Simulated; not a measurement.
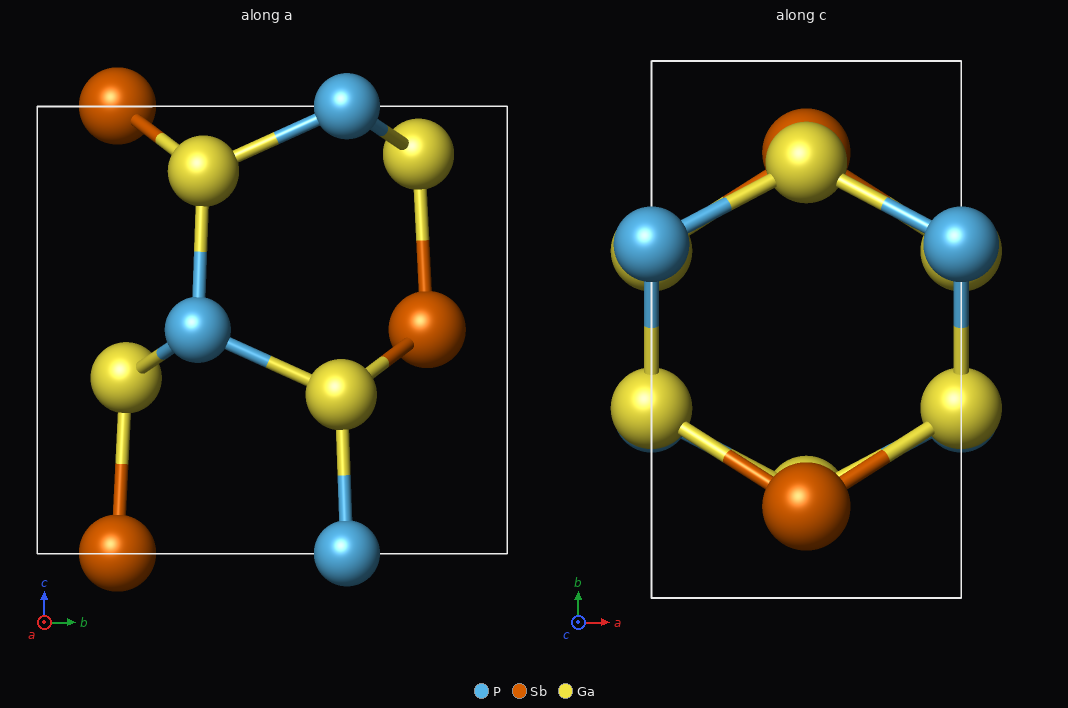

Structure drawing (ball-and-stick), viewed along the a axis and along the c axis. The conventional unit cell is drawn as a box.

Ga2SbP, space group Pmc2_1 (No. 26), a = 4.08 Å, b = 7.07 Å, c = 6.73 Å, α = 90.00°, β = 90.00°, γ = 90.00°.

The calculation used an electronic-structure code, difference of finished runs, DFT, PBE, plane waves, PAW, with an energy cutoff of 420 eV.

> Is it conducting or gapped at this level?

A semiconductor at this level, with a gap of 0.19 eV.

The initial geometry was a structure type filled with these elements by a generator (whether the compound takes this form wasn't checked). Earlier steps of the study, as a rule a relaxation of our own, may have changed the cell and positions, so they can lie some per cent off the listed ones. The program was used for an electronic-structure calculation on it.
